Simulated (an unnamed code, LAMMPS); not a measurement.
# Rapidly quenched Al48Fe52 (at. %) (94 atoms): a single point

What does DFT give for rapidly quenched Al48Fe52 (at. %) (94 atoms) as built?

Main program and level: unnamed code; Kohn-Sham DFT, PBEsol, PAW (set soft_2), plane waves.

### Step 1. The starting structure

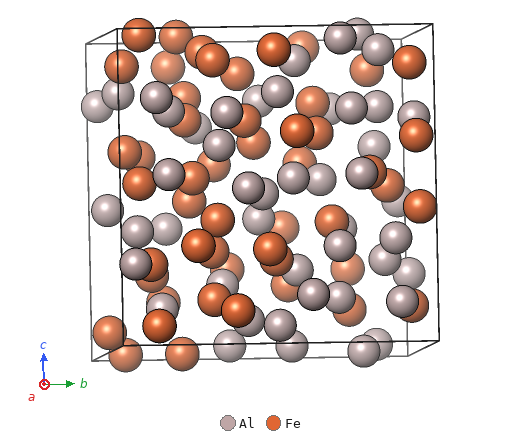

The cell as given, slightly off an axis (aluminium light grey, iron orange). Some periodic images of atoms are drawn too.

The cell holds 94 atoms: 45 Al and 49 Fe. Cell: a = 10.668 Å, b = 10.668 Å, c = 10.668 Å, α = 90.0°, β = 90.0°, γ = 90.0°. 94 atoms (45 Al, 49 Fe) placed at random at 4.39 g/cm³, melted at 2200 K for 10 ps at fixed volume with the EAM Al-Fe potential (Mendelev, Srolovitz, Ackland and Han, J. Mater. Res. 20, 208 (2005)). Quenched from 2200 K to 300 K at 100 K/ps and zero pressure, held 5 ps.

Limits known from the start: The quench rate of 100 K/ps far exceeds what a furnace or splat quench reaches, so expect more defects and frozen-in strain than in a real sample. The starting topology of bonds comes from the classical model, and needn't be the one that DFT or experiment would give.

### Step 2. Making the structure

A classical potential supplies the starting structure, since it reaches far longer times than DFT.

This step: classical MD, EAM Al-Fe potential (Mendelev, Srolovitz, Ackland and Han, J. Mater. Res. 20, 208 (2005)) (LAMMPS 22 Jul 2025 - Update 4).

The input, in.lmp:

```
# melt-quench of Al45Fe49
units metal
atom_style atomic
boundary p p p
region box block 0 11.4353 0 11.4353 0 11.4353
create_box 2 box
mass 1 26.9815   # Al
mass 2 55.8450   # Fe
create_atoms 1 random 45 595184 NULL overlap 1.81 maxtry 2000
create_atoms 2 random 49 595191 NULL overlap 1.81 maxtry 2000
pair_style eam/fs
pair_coeff * * AlFe_mm.eam.fs Al Fe
neigh_modify delay 0 every 1 check yes
thermo_style custom step time temp pe press density
thermo_modify norm yes
timestep 0.002
thermo 100
min_style cg
minimize 1e-4 1e-4 200 2000
reset_timestep 0
velocity all create 2200 595185 mom yes dist gaussian
fix lim all nve/limit 0.05
fix lan all langevin 2200 2200 0.2 595186 zero yes
thermo 500
run 1000 post no
unfix lim
unfix lan
thermo 833
fix md all nvt temp 2200 2200 0.2
run 5000 post no
unfix md
thermo 950
fix md all npt temp 2200 300 0.2 iso 0 0 2
run 9500 post no
unfix md
thermo 1250
fix md all npt temp 300 300 0.2 iso 0 0 2
run 2500 post no
unfix md
write_dump all custom glass.dump id type xs ys zs modify sort id
```

Launch:

```console
> lmp -in in.lmp -log none -nocite
```

Numbers of over 12 decimals in the logs are rounded to 6 here.

Log:

```text
LAMMPS (22 Jul 2025 - Update 4)
Created orthogonal box = (0 0 0) to (11.4353 11.4353 11.4353)
Created 45 atoms
Created 49 atoms
   Step          Time           Temp          PotEng         Press         Density
         0   0              0             -2.2004229      282018.19      4.3869896
        76   0.152          0             -3.6363292     -89563.802      4.3869896
Minimization stats:
  Stopping criterion = energy tolerance
  Energy initial, next-to-last, final =
     -2.20042287321078  -3.63599267547575  -3.63632921929384
  Force two-norm initial, final = 73.518495 0.56912831
  Iterations, force evaluations = 76 94
   Step          Time           Temp          PotEng         Press         Density
         0   0              2200          -3.6363292     -70673.162      4.3869896
       500   1              1829.6782     -3.3253988     -13983.046      4.3869896
      1000   2              2273.9192     -3.3483317     -32842.401      4.3869896
   Step          Time           Temp          PotEng         Press         Density
      1000   2              2273.9192     -3.3483317     -32842.401      4.3869896
      1666   3.332          2113.8203     -3.3259992     -18187.375      4.3869896
      2499   4.998          2529.0227     -3.331545      -20902.226      4.3869896
      3332   6.664          2418.9499     -3.3302428     -21412.316      4.3869896
      4165   8.33           2077.9743     -3.3237455     -29542.188      4.3869896
      4998   9.996          2327.1748     -3.303983      -15351.809      4.3869896
      5831   11.662         2190.6184     -3.3069905     -5062.9307      4.3869896
[... 1 line left out ...]
   Step          Time           Temp          PotEng         Press         Density
[... 12 lines left out ...]
   Step          Time           Temp          PotEng         Press         Density
     15500   31             318.61497     -3.7943794     -12112.412      5.4225756
     16250   32.5           333.7598      -3.7988304     -4415.3201      5.4571707
     17500   35             334.56551     -3.7902021      7871.3184      5.493827
     18000   36             310.03896     -3.7989743     -16706.7        5.4033317
```

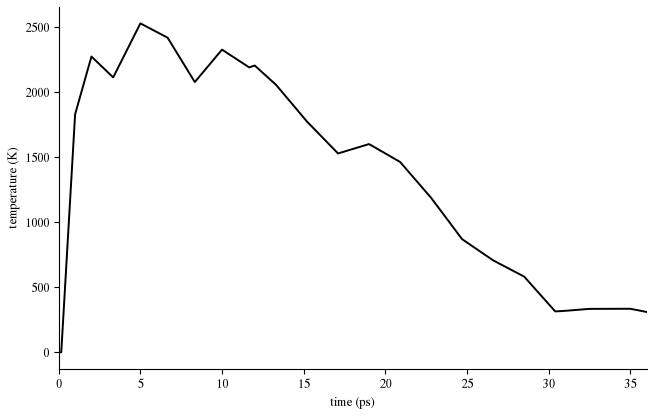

Temperature against time.

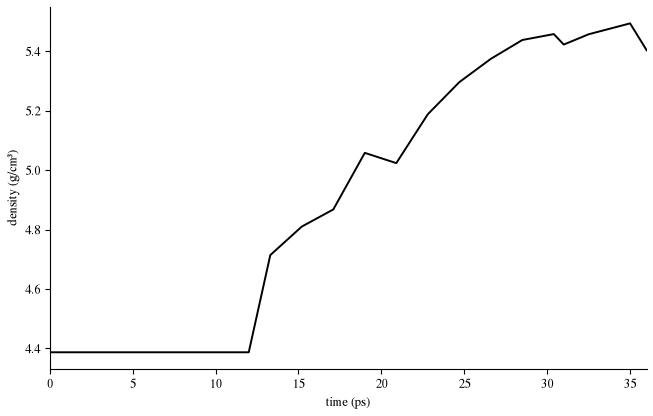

Density, plotted against time.

### Step 3. Plane-wave single point

The electrons are solved once, with the atoms held.

The input, input.yaml:

```yaml
crystal:
  lattice:
    - [10.66799, 0.0, 0.0]
    - [0.0, 10.66799, 0.0]
    - [0.0, 0.0, 10.66799]
  atoms:
    - { symbol: Al, position: [0.40606, 0.69293, 0.54193] }
    - { symbol: Al, position: [0.99345, 0.04505, 0.25676] }
    - { symbol: Al, position: [0.64075, 0.72292, 0.15878] }
    - { symbol: Al, position: [0.25311, 0.88123, 0.65072] }
    - { symbol: Al, position: [0.2415, 0.77167, 0.39472] }
    - { symbol: Al, position: [0.69399, 0.9647, 0.72185] }
    - { symbol: Al, position: [0.08996, 0.02418, 0.79774] }
    - { symbol: Al, position: [0.43599, 0.61183, 0.25605] }
    - { symbol: Al, position: [0.77805, 0.52604, 0.80391] }
    - { symbol: Al, position: [0.67976, 0.85663, 0.93595] }
    - { symbol: Al, position: [0.00032, 0.34217, 0.7303] }
    - { symbol: Al, position: [0.57293, 0.60189, 0.91047] }
    - { symbol: Al, position: [0.52479, 0.44522, 0.09575] }
    - { symbol: Al, position: [0.31652, 0.06759, 0.82633] }
    - { symbol: Al, position: [0.98527, 0.76739, 0.53295] }
    - { symbol: Al, position: [0.17696, 0.52545, 0.80283] }
    - { symbol: Al, position: [0.10334, 0.96763, 0.48568] }
    - { symbol: Al, position: [0.87768, 0.71835, 0.96542] }
    - { symbol: Al, position: [0.81768, 0.75524, 0.74703] }
    - { symbol: Al, position: [0.32415, 0.38584, 0.21761] }
    - { symbol: Al, position: [0.96844, 0.15819, 0.53855] }
    - { symbol: Al, position: [0.68824, 0.90063, 0.34155] }
    - { symbol: Al, position: [0.77491, 0.57122, 0.53131] }
    - { symbol: Al, position: [0.54346, 0.09807, 0.37986] }
    - { symbol: Al, position: [0.06724, 0.895, 0.03563] }
    - { symbol: Al, position: [0.21027, 0.98833, 0.25029] }
    - { symbol: Al, position: [0.15896, 0.22691, 0.40466] }
    - { symbol: Al, position: [0.97808, 0.60759, 0.15345] }
    - { symbol: Al, position: [0.55081, 0.49548, 0.49325] }
    - { symbol: Al, position: [0.48571, 0.87002, 0.76552] }
    - { symbol: Al, position: [0.33773, 0.60017, 0.02148] }
    - { symbol: Al, position: [0.46006, 0.81509, 0.99632] }
    - { symbol: Al, position: [0.281, 0.5088, 0.42686] }
    - { symbol: Al, position: [0.7651, 0.52145, 0.0677] }
    - { symbol: Al, position: [0.78414, 0.33759, 0.63707] }
    - { symbol: Al, position: [0.97796, 0.40835, 0.49255] }
    - { symbol: Al, position: [0.64773, 0.19286, 0.75395] }
    - { symbol: Al, position: [0.17815, 0.4192, 0.03231] }
    - { symbol: Al, position: [0.32832, 0.02627, 0.45809] }
    - { symbol: Al, position: [0.8408, 0.90257, 0.13355] }
    - { symbol: Al, position: [0.06081, 0.76105, 0.78093] }
    - { symbol: Al, position: [0.44056, 0.88977, 0.28542] }
    - { symbol: Al, position: [0.87999, 0.13228, 0.78623] }
    - { symbol: Al, position: [0.54042, 0.17187, 0.13491] }
    - { symbol: Al, position: [0.82742, 0.70994, 0.31279] }
    - { symbol: Fe, position: [0.89426, 0.93349, 0.88482], spin: 2.2 }
    - { symbol: Fe, position: [0.35125, 0.15963, 0.24998], spin: 2.2 }
    - { symbol: Fe, position: [0.25562, 0.79258, 0.13791], spin: 2.2 }
    - { symbol: Fe, position: [0.37461, 0.48765, 0.66371], spin: 2.2 }
    - { symbol: Fe, position: [0.35505, 0.25088, 0.00098], spin: 2.2 }
    - { symbol: Fe, position: [0.74459, 0.81701, 0.54772], spin: 2.2 }
    - { symbol: Fe, position: [0.47373, 0.0694, 0.63433], spin: 2.2 }
    - { symbol: Fe, position: [0.57679, 0.27186, 0.54448], spin: 2.2 }
    - { symbol: Fe, position: [0.05404, 0.60524, 0.40837], spin: 2.2 }
    - { symbol: Fe, position: [0.75528, 0.11726, 0.26544], spin: 2.2 }
    - { symbol: Fe, position: [0.57918, 0.30916, 0.9413], spin: 2.2 }
    - { symbol: Fe, position: [0.9397, 0.25004, 0.31393], spin: 2.2 }
    - { symbol: Fe, position: [0.25514, 0.86326, 0.89267], spin: 2.2 }
    - { symbol: Fe, position: [0.7405, 0.3177, 0.15254], spin: 2.2 }
    - { symbol: Fe, position: [0.97802, 0.56596, 0.67018], spin: 2.2 }
    - { symbol: Fe, position: [0.36903, 0.02095, 0.07048], spin: 2.2 }
    - { symbol: Fe, position: [0.16813, 0.09015, 0.00928], spin: 2.2 }
    - { symbol: Fe, position: [0.97787, 0.49753, 0.92698], spin: 2.2 }
    - { symbol: Fe, position: [0.18574, 0.37881, 0.60351], spin: 2.2 }
    - { symbol: Fe, position: [0.59744, 0.95632, 0.13128], spin: 2.2 }
    - { symbol: Fe, position: [0.59885, 0.66492, 0.68026], spin: 2.2 }
    - { symbol: Fe, position: [0.79718, 0.3207, 0.90541], spin: 2.2 }
    - { symbol: Fe, position: [0.95293, 0.37006, 0.10741], spin: 2.2 }
    - { symbol: Fe, position: [0.03578, 0.25579, 0.92092], spin: 2.2 }
    - { symbol: Fe, position: [0.52845, 0.33453, 0.31442], spin: 2.2 }
    - { symbol: Fe, position: [0.12351, 0.67259, 0.97166], spin: 2.2 }
    - { symbol: Fe, position: [0.71815, 0.08974, 0.52356], spin: 2.2 }
    - { symbol: Fe, position: [0.03374, 0.81179, 0.27693], spin: 2.2 }
    - { symbol: Fe, position: [0.53648, 0.0584, 0.9016], spin: 2.2 }
    - { symbol: Fe, position: [0.74888, 0.33173, 0.40332], spin: 2.2 }
    - { symbol: Fe, position: [0.66213, 0.52409, 0.28126], spin: 2.2 }
    - { symbol: Fe, position: [0.60201, 0.70809, 0.39974], spin: 2.2 }
    - { symbol: Fe, position: [0.92521, 0.12318, 0.06377], spin: 2.2 }
    [... 10 atom lines left out ...]
    - { symbol: Fe, position: [0.59128, 0.43834, 0.72313], spin: 2.2 }
    - { symbol: Fe, position: [0.18855, 0.65135, 0.60438], spin: 2.2 }
    - { symbol: Fe, position: [0.35833, 0.67879, 0.78601], spin: 2.2 }
    - { symbol: Fe, position: [0.42155, 0.26529, 0.73494], spin: 2.2 }
    - { symbol: Fe, position: [0.20822, 0.13873, 0.62964], spin: 2.2 }
    - { symbol: Fe, position: [0.14359, 0.21554, 0.17346], spin: 2.2 }
magnetization:
  spin_polarized: true
kpoints:
  mp_grid: { grid: [2, 2, 2] }
hamiltonian:
  xc: pbesol
scf:
  occupations: { method: fermi_dirac, width: 0.1 }
output:
  forces: true
  stress: true
  populations: true
  dos:
    method: { smearing: { sigma: 0.08 } }
    de: 0.1
    projected: { site_lists: { Al: [Al], Fe: [Fe] } }
  eigenvalues: true
  write_density: true
  write_potential: true
  volumetric_format: npy
```

Launch:

```console
> dft run input.yaml --threads 8 --pin off --max-ram 15872MiB --backend cpu --events-out ev --progress --plain --runs-dir out
```

Log:

```text
Engine: dft, aarch64-unknown-linux-gnu
Pseudopotentials: kind: paw
Pseudopotential: Al, paw, valence charge 3, recommended cutoff 420 eV (normal), Al.paw
Pseudopotential: Fe, paw, valence charge 16, recommended cutoff 420 eV (normal), Fe.paw
[... 3 lines on functional and potentials left out ...]
Crystal: 94 atoms, lattice volume = 1214.081 Å³
Basis set: ecut = 420 eV, 23703 PW (Γ), exchange–correlation on 144×144×144 points (8 copies of the dense FFT grid, shifted against one another)
Bands: 617, of which v1, the nominal top of the filled ones, is band 460 counted from 1 (459 counted from 0)
Symmetry: 1 space group operations
Space group: P1 (ITA 1), of the structure as read, at distance tolerance 1.1e-4 Å
Magnetic group: BNS 1.1 (UNI 1), of the structure as read, at distance tolerance 1.1e-4 Å
k-points: 8
[... 7 lines on functional and potentials left out ...]
Initial density: superposition of atomic densities (chi_scale 0.1, normalization cell)
Starting moments: Σ|m| = 107.8 μB on 49 of 94 sites
Initial wavefunctions: pseudopotential atomic-orbital guess
Functional: x = pbesol(κ = 0.804, μ = 0.123457), c = pbesol(β = 0.046)
SCF iter   1: F=—  HF=-241620.978241 eV  |F-HF|=—  |Δ(HF+E_count)|=         —  Δρ=5.81e-2 (↑2.44e-2 ↓5.81e-2)  dr2=1.43e2  dr2_m=9.43e0  M=87.974 μB ∫|m|=93.773 μB  β_m=0.30  ethr=3.10e-3  ⟨swp⟩=5.2  Hψ=35897  notcnv=0  defer=606
preconditioner: auto → Kerker (q_TF=auto, 2.605 Å⁻¹)  [metal: Δε(μ)=0.005 eV  Ē_g=5.943 eV  σ=0.100 eV  W_gap=0.01  n_scr=364 (ndim 8)  ℏωp=24.5 eV  f_vac=0.000  D(μ)=80.85/eV (n_scr^D=846)]
spin=Collinear: Kerker preconditioning applied to the charge; magnetization (m = ρ↑ − ρ↓) channel mixes plain (no charge-response kernel on spin).
SCF iter   2: F=—  HF=-241620.597766 eV  |F-HF|=—  |Δ(HF+E_count)|=   3.80e-1  Δρ=7.28e-2 (↑5.52e-2 ↓7.28e-2)  dr2=2.72e2  dr2_m=5.57e0  M=86.029 μB ∫|m|=92.591 μB  β_m=0.30  ethr=3.10e-3  ⟨swp⟩=2.1  Hψ=15903  notcnv=0  defer=1121
spin-set hold released at iteration 2 (site moments show no strong build): the magnetisation degrees of freedom join the quasi-Newton model from the next iteration; the mixer history was kept
SCF iter   3: F=—  HF=-241614.598952 eV  |F-HF|=—  |Δ(HF+E_count)|=    6.00e0  Δρ=5.06e-2 (↑2.37e-2 ↓5.06e-2)  dr2=9.20e1  dr2_m=5.12e0  M=86.711 μB ∫|m|=94.096 μB  β_m=0.08  ethr=3.10e-3  ⟨swp⟩=3.8  Hψ=17058  notcnv=0  defer=1121
SCF iter   4: F=—  HF=-241610.578312 eV  |F-HF|=—  |Δ(HF+E_count)|=    4.02e0  Δρ=1.97e-2 (↑1.80e-2 ↓1.97e-2)  dr2=2.93e1  dr2_m=1.51e0  M=87.298 μB ∫|m|=95.159 μB  β_m=0.14  ethr=3.10e-3  ⟨swp⟩=2.1  Hψ=10870  notcnv=0  defer=1100
SCF iter   5: F=—  HF=-241606.804394 eV  |F-HF|=—  |Δ(HF+E_count)|=    3.77e0  Δρ=1.57e-2 (↑1.24e-2 ↓1.57e-2)  dr2=1.49e1  dr2_m=8.38e-1  M=86.486 μB ∫|m|=95.656 μB  β_m=0.19  ethr=3.10e-3  ⟨swp⟩=2.0  Hψ=10694  notcnv=0  defer=1081
SCF iter   6: F=—  HF=-241604.354156 eV  |F-HF|=—  |Δ(HF+E_count)|=    2.45e0  Δρ=1.02e-2 (↑9.46e-3 ↓1.02e-2)  dr2=2.76e0  dr2_m=7.82e-1  M=86.221 μB ∫|m|=96.551 μB  β_m=0.29  ethr=1.63e-3  ⟨swp⟩=2.1  Hψ=10094  notcnv=0  defer=1073
SCF iter   7: F=—  HF=-241604.254612 eV  |F-HF|=—  |Δ(HF+E_count)|=   9.95e-2  Δρ=1.46e-2 (↑9.70e-3 ↓1.46e-2)  dr2=6.17e0  dr2_m=6.43e-1  M=86.725 μB ∫|m|=97.128 μB  β_m=0.26  ethr=3.00e-4  ⟨swp⟩=2.2  Hψ=11765  notcnv=0  defer=1055
SCF iter   8: F=—  HF=-241604.120959 eV  |F-HF|=—  |Δ(HF+E_count)|=   1.34e-1  Δρ=8.63e-3 (↑6.06e-3 ↓8.63e-3)  dr2=1.04e0  dr2_m=4.44e-1  M=87.555 μB ∫|m|=97.861 μB  β_m=0.26  ethr=3.00e-4  ⟨swp⟩=2.1  Hψ=11364  notcnv=0  defer=1050
SCF iter   9: F=—  HF=-241604.200250 eV  |F-HF|=—  |Δ(HF+E_count)|=   7.93e-2  Δρ=7.25e-3 (↑4.25e-3 ↓7.25e-3)  dr2=1.13e0  dr2_m=2.10e-1  M=88.706 μB ∫|m|=98.768 μB  β_m=0.22  ethr=1.14e-4  ⟨swp⟩=2.1  Hψ=10955  notcnv=0  defer=1048
[...]
SCF iter  42: F=—  HF=-241604.217088 eV  |F-HF|=—  |Δ(HF+E_count)|=   2.10e-9  Δρ=5.99e-6 (↑3.17e-6 ↓5.99e-6)  dr2=1.13e-6  dr2_m=6.42e-8  M=90.574 μB ∫|m|=100.904 μB  β_m=0.32  ethr=5.59e-11  ⟨swp⟩=2.0  Hψ=14083  notcnv=0  defer=1041
SCF iter  43: F=—  HF=-241604.217088 eV  |F-HF|=—  |Δ(HF+E_count)|=   2.72e-8  Δρ=6.80e-6 (↑3.84e-6 ↓6.80e-6)  dr2=1.85e-6  dr2_m=4.99e-8  M=90.573 μB ∫|m|=100.903 μB  β_m=0.24  ethr=5.59e-11  ⟨swp⟩=2.0  Hψ=12227  notcnv=0  defer=1041
SCF iter  44: F=—  HF=-241604.217088 eV  |F-HF|=—  |Δ(HF+E_count)|=   2.82e-8  Δρ=4.41e-6 (↑1.89e-6 ↓4.41e-6)  dr2=5.49e-7  dr2_m=2.94e-8  M=90.573 μB ∫|m|=100.903 μB  β_m=0.18  ethr=5.59e-11  ⟨swp⟩=2.0  Hψ=12268  notcnv=0  defer=1041
SCF iter  45: F=-241604.217088 eV  HF=-241604.217088 eV  |F-HF|=4.71e-8  |Δ(HF+E_count)|=   1.80e-8  Δρ=1.20e-6 (↑1.03e-6 ↓1.20e-6)  dr2=5.04e-8  dr2_m=7.52e-9  M=90.573 μB ∫|m|=100.903 μB  ethr=1.09e-11  ⟨swp⟩=12.5  Hψ=66302  notcnv=0
SCF 1 converged in 45 iterations: F = -241604.217088 eV  dr2 = 5.04e-8
[...]
some or all of what a close reads of its open shells is tried by no SCF: some or all of their fillings by name were not asked, since the model of its bands would take too long in so large a cell. Whether a lower state lies along it is not known (a run that goes on reads the state that it goes on from)
SCF converged after 45 iterations
Magnetization: 90.5732 μB (504.7866 up, 414.2134 down)
Absolute magnetization: 100.9203 μB (∫|ρ↑−ρ↓|, with the PAW one-centre terms)
Spin contamination: 2.9273 ħ² per cell (⟨S²⟩ above its minimum at these occupations)
Per-site moments (μB) at R_I (Å): [(-0.052031, 1.012503), (-0.045211, 0.964173), (-0.024626, 1.031943), (-0.040508, 1.051852), (-0.027618, 1.031557), [...]
Free energy (F): -241604.217088 eV
Harris-Foulkes:  -241604.217088 eV  (|F-HF|=4.71e-8)
Internal energy: -241601.645015 eV  (E = F + TS)
E sigma→0 (E₀):  -241602.931051 eV
Entropy (-TS):   -2.572073 eV (-27.362 meV/atom)
Fermi energy:    13.226204 eV
--- Per-component energies (eV) ---
  E_band       = -13332.810174
  E_kinetic    = 18374.866983
  E_local      = -170781.690626  (includes V_loc(G=0)·N_el)
  E_nonlocal   = 11248.607133
  E_hartree    = 75697.897883
  E_xc         = -7551.128123
  E_vxc        = -8782.032197  (∫ρ·V_xc dr)
  E_paw        = -85905.431231  (= ΣΔE_a)
  E_vpaw       = -14788.377011  (= ΣTr[D̂ρ^β])
  E_aug_tail   = 0.040892  (compensation charges beyond the density's cutoff)
  E_ewald      = -82694.450064
  E_core_change = 9.642138  (= ΣΔE_core)
  E_smearing   = -2.572073  (= −TS)
  E_closure    = 0.000000  (closes the sum)
  Σ components = -241604.217088   (vs F -241604.217088, Δ=0.00e0)
--- Forces (eV/Å), atoms counted from 1 ---
  atom   1  Al     1.18062772     0.23809319     1.07593425
  atom   2  Al    -0.61155205     0.02220522     0.33633620
  atom   3  Al    -0.51821049     0.29622954    -0.38888620
  atom   4  Al     0.83183054    -0.31972284     0.77107266
  atom   5  Al    -1.24882085    -0.36036544    -0.85918002
  atom   6  Al     0.35721173     0.24382128    -0.77151012
  atom   7  Al    -0.08017903    -0.10041885     0.02341262
  atom   8  Al     0.07912843     0.50901804     0.71444410
  atom   9  Al     0.88721695     0.03687262    -0.32968147
  atom  10  Al     0.35986820     0.79595526     0.47278825
  atom  11  Al     0.59336743     0.71854218     0.20979905
  atom  12  Al    -0.78980612     0.10324849    -0.88066366
  atom  13  Al     0.40890237    -0.27789114     0.83275705
  atom  14  Al     1.28093986     0.78265735     0.18455428
[...]
atom  93  Fe     0.28512229     0.47092227    -0.81292811
  atom  94  Fe    -0.29446691     0.73588612    -0.04508476
  max |Σ_I F_I| component: 1.78e-5 eV/Å
--- Stress (GPa, compression-positive) ---
        0.454832       0.871762      -0.905493
        0.871762      -3.123021      -1.284292
       -0.905493      -1.284291      -4.716691
  P = ⅓ Tr σ = -2.4616 GPa (-24.616 kbar)
--- Band table (eV; the first three rows and the last of 16) ---
  k-point 0 ↑: bands = ["-74.7728", "-74.7709", "-74.7465", "-74.6957", [... 601 levels ...], "18.9883", "19.0053", "19.1489", "19.2017", "19.2919", "19.3169", "19.3772", "19.4970", "19.5478", "19.6761", "19.7424", "19.8072"]
[...]
--- Löwdin populations: 94 sites ---
  site symbol       q [e]    m [muB]
     0     Al      3.3174    -0.1350
     1     Al      3.3503    -0.1467
     2     Al      3.0061    -0.0612
[...]
93     Fe     15.5932     2.0661
  spilling = 0.009302 (of n_electrons = 919.000000)
```

Wall time 14 min (8 threads of Arm Neoverse V2, shared host); peak memory 11 GiB.

The program notes that it cut back its work space to fit the memory limit.

Numbers from this run:

| Quantity | Value |
| --- | --- |
| free energy | -241604.2171 eV |
| free energy per atom | -2570.2576 eV/atom |
| SCF cycles | 45 |
| pressure | -2.462 GPa |
| r.m.s. force component | 0.5847 eV/Å |
| longest force | 2.286 eV/Å |
| Fermi energy | 13.23 eV |
| levels partly filled by over 2 per cent | 493 |
| total moment | 90.57 μB |
| absolute moment | 100.9 μB |
| spilling of the projection | 0.009302 |

Neighbours are counted within 3.58 Å (Fe-Fe), 3.58 Å (Fe-Al), 3.58 Å (Al-Al), cutoffs set anew for this text.

Length of the force by element and coordination:

```
element  coordination  atoms  mean length of the force (eV/Å)  spread  least  most
     Al           all     45                             1.10   0.406  0.122  2.29
     Al            12      4                             1.49   0.112   1.32  1.63
     Al            13     15                             1.12   0.410  0.122  1.86
     Al            14     11                            0.973   0.274  0.648  1.60
     Al            15     13                             1.06   0.494  0.131  2.29
     Al            16      2                             1.04  0.0436  0.998  1.09
     Fe           all     49                            0.762   0.364  0.255  2.04
     Fe            12     14                            0.771   0.410  0.255  1.70
     Fe            13     12                            0.888   0.389  0.300  2.04
     Fe            14     19                            0.677   0.294  0.284  1.35
     Fe            15      4                            0.751   0.297  0.546  1.26
```

(Continued in part 2 of 2.)

[Logs are printed without paths, hosts, clocks, repeated set-up lines and the standing remarks that a program may print on its own settings, such as how far it seeks lower states.]

[Hosts, paths, dates, database ids (printed as entryN), source tags and the programs' standing remarks are cut or masked in the printed files.]
